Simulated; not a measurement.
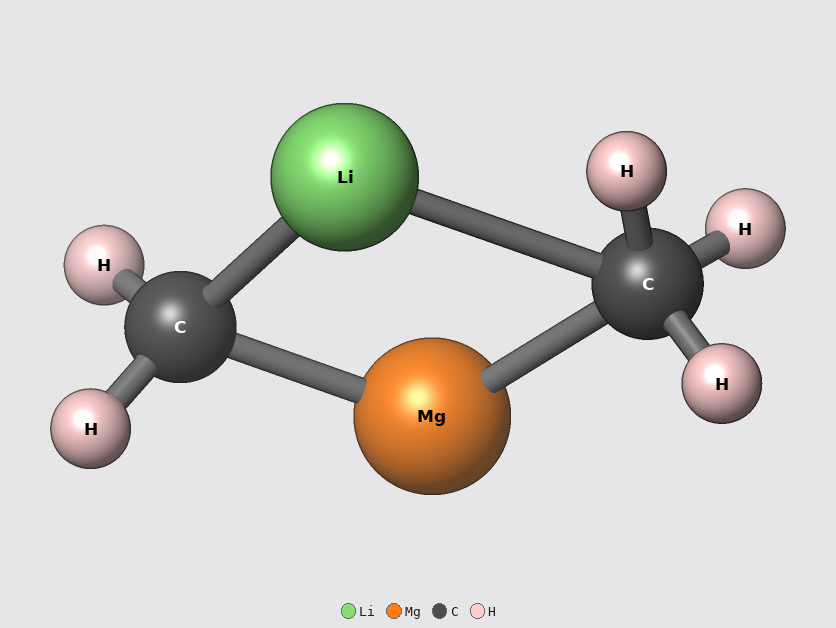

The computed structure is the end point of a PBE0-D4/def2-TZVP optimisation. No frequency run is at hand to confirm it as a minimum. Properties computed with RKS PBE0-D4/def2-TZVPP.

Q: Give the dispersion correction at this level.

A: −10.9 kJ/mol.

Q: Estimate the HOMO–LUMO gap.

A: 2.97 eV.

Q: What is the HOMO energy (Kohn–Sham orbital)?

A: −4.43 eV.

Cost: the PBE0-D4/def2-TZVPP run behind this (9 atoms in its input) needed 2.7 s (wall time) on 2 threads of Arm Neoverse V1. The host was shared, so the time is rough. The program was a development build.
